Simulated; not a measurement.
A series of calculations on Si₂H₆O₂

## 1. Relaxation

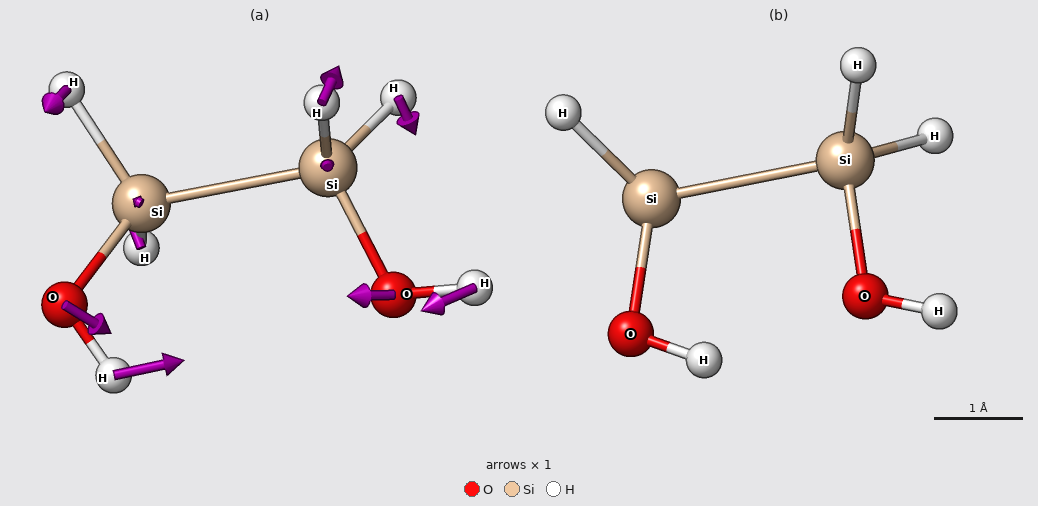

The structure of Si$_{2}$H$_{6}$O$_{2}$ (coarse preliminary run) before (left) and after (right) a relaxation, at one scale. The purple arrows give the displacements, at their true length.

A ball-and-stick model, seen from a free direction.

These are results of RKS PBE-D4/def2-SVP, not measurements. (force threshold 0.03 eV/Å; at most 250 steps)

What changed between the two?

Answer. The optimiser took 19 steps. An H atom moves most after the best rigid fit: 0.83 Å. By element the largest moves are H 0.83 Å, O 0.71 Å, Si 0.13 Å. Near-neighbour distances that change, for instance: O–Si 1.648 → 1.709 Å, H–O 1.033 → 0.973 Å, Si–Si 2.307 → 2.365 Å, H–Si 1.552 → 1.506 Å. Bond angles that change, for instance: O–Si–Si 108.2° → 94.8°, Si–Si–O 113.7° → 100.4°, O–Si–H 105.9° → 112.1°. Among other motions, groups turn about O–Si by about 45°, Si–Si by about 45°. The run took about 70 core-seconds on a shared host.

## 2. Relaxation

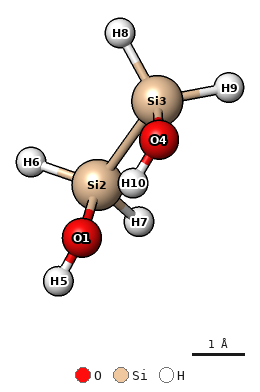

This is the input geometry for a relaxation of Si₂H₆O₂. The picture is a ball-and-stick view, seen from a free direction.

Theory: RKS PBE0-D4/def2-TZVP.

The input:
```yaml
crystal:
  periodic: [false, false, false]
  atoms:
    - {symbol: O, position_ang: [-1.050249, 0.203860, -1.279166]}
    - {symbol: Si, position_ang: [-0.964977, 0.419879, 0.413948]}
    - {symbol: Si, position_ang: [1.237712, -0.419417, 0.609958]}
    - {symbol: O, position_ang: [1.614013, -0.669921, -1.013428]}
    - {symbol: H, position_ang: [-1.858339, 0.499534, -1.733824]}
    - {symbol: H, position_ang: [-2.048680, -0.359528, 1.120750]}
    - {symbol: H, position_ang: [-1.154234, 1.872289, 0.784840]}
    - {symbol: H, position_ang: [1.299688, -1.695362, 1.409649]}
    - {symbol: H, position_ang: [2.185313, 0.560204, 1.250175]}
    - {symbol: H, position_ang: [0.822854, -0.462739, -1.560000]}
basis:
  gaussian: {orbitals: def2-TZVP}
hamiltonian: {xc: pbe0, dispersion: d4}
relax: {f_tol: 0.005, max_steps: 200}
```

Question: Predict the outcome.

Answer: Over 7 geometry steps the energy falls by 0.085 eV. The largest force component goes from 0.75 to 0.0023 eV/Å. H10 moves most after the best rigid fit: 0.22 Å. Largest moves by element: H 0.22 Å, O 0.12 Å, Si 0.03 Å. Near-neighbour distances that change, for instance: O1–Si2 1.709 → 1.666 Å, Si3–O4 1.685 → 1.652 Å, O4–H10 0.984 → 0.962 Å, Si2–H6 1.510 → 1.492 Å. Bond angles that change, for instance: Si3–O4–H10 108.9° → 113.9°, O1–Si2–Si3 94.8° → 99.0°, Si2–Si3–O4 100.4° → 104.4°.

Final geometry:

```xyz
10

O    -1.1584    0.2536   -1.2660
Si   -0.9721    0.4231    0.3813
Si    1.2192   -0.4127    0.5932
O     1.7054   -0.6930   -0.9605
H    -1.9816    0.5346   -1.6678
H    -2.0118   -0.3533    1.1169
H    -1.1354    1.8493    0.7869
H     1.2611   -1.6690    1.3909
H     2.1380    0.5590    1.2449
H     1.0186   -0.5428   -1.6170
```

The end point in the same view:

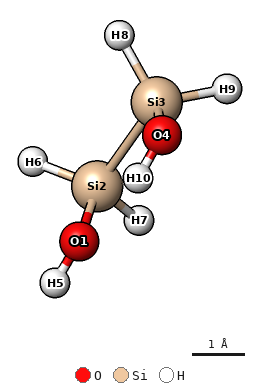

## 3. Scan

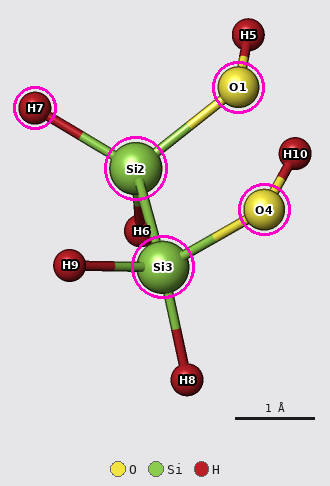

Si$_{2}$H$_{6}$O$_{2}$: the Si3–O4 distance and the O1–Si2–H7 angle are varied on a grid, with the rest of the molecule carried along rigidly. The picture shows the minimum geometry. The ringed atoms are those of the scanned coordinate. A ball-and-stick model, seen onto the plane of the angle, with a slight tilt.

Single-point energies from the program with CCSD(T) in the def2-TZVPP basis, on geometries moved rigidly from the minimum at PBE0-D4/def2-TZVP. Coupled cluster with a frozen core. Energies are counted from the PBE0-D4/def2-TZVP minimum geometry at the same level.

Input
```yaml
crystal:
  periodic: [false, false, false]
  atoms:
    - {symbol: O, position_ang: [-1.158235, 0.253629, -1.266064]}
    - {symbol: Si, position_ang: [-0.972097, 0.423334, 0.381164]}
    - {symbol: Si, position_ang: [1.219060, -0.412782, 0.593377]}
    - {symbol: O, position_ang: [1.705388, -0.693399, -0.960328]}
    - {symbol: H, position_ang: [-1.981394, 0.534719, -1.667966]}
    - {symbol: H, position_ang: [-2.011898, -0.352912, 1.116769]}
    - {symbol: H, position_ang: [-1.135196, 1.849593, 0.786647]}
    - {symbol: H, position_ang: [1.260760, -1.669075, 1.391153]}
    - {symbol: H, position_ang: [2.138043, 0.558808, 1.245019]}
    - {symbol: H, position_ang: [1.018671, -0.543116, -1.616867]}
basis:
  gaussian: {orbitals: def2-TZVPP}
correlation: {method: ccsd_t}
```

**Predict the energy profile on a grid with rows 1.421, 1.541, 1.716, 1.921, 2.148 and columns 80.7, 95.7, 110.7, 125.7, 140.7 (Si3–O4 distance (Å); O1–Si2–H7 angle (°)).**

Rows: Si3–O4 distance (Å); columns: O1–Si2–H7 angle (°); values in kJ/mol.

```tsv
	80.7	95.7	110.7	125.7	140.7
1.421	229.5	157.0	132.6	149.8	207.9
1.541	119.4	48.1	25.4	44.3	103.2
1.716	94.8	25.3	4.7	25.3	84.5
1.921	154.7	87.0	68.1	89.9	148.6
2.148	252.7	186.5	168.9	191.3	249.1
```

In pairs of (Si3–O4 distance (Å); O1–Si2–H7 angle (°)): the lowest computed point lies at (1.716, 110.7) (4.7 kJ/mol), the highest at (2.148, 80.7) (252.7 kJ/mol).  Over the ranges scanned the energy rises more along the first axis, the Si3–O4 distance.

As a map, interpolated between the computed points (dots):

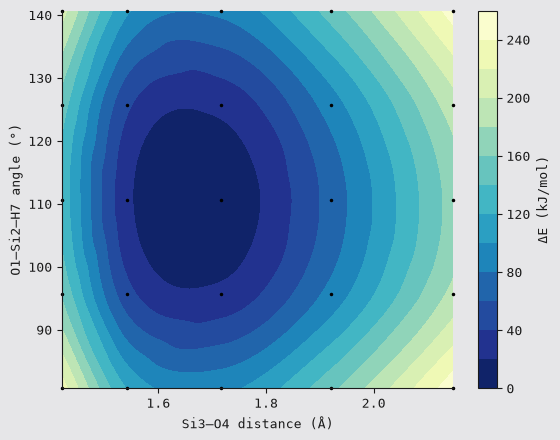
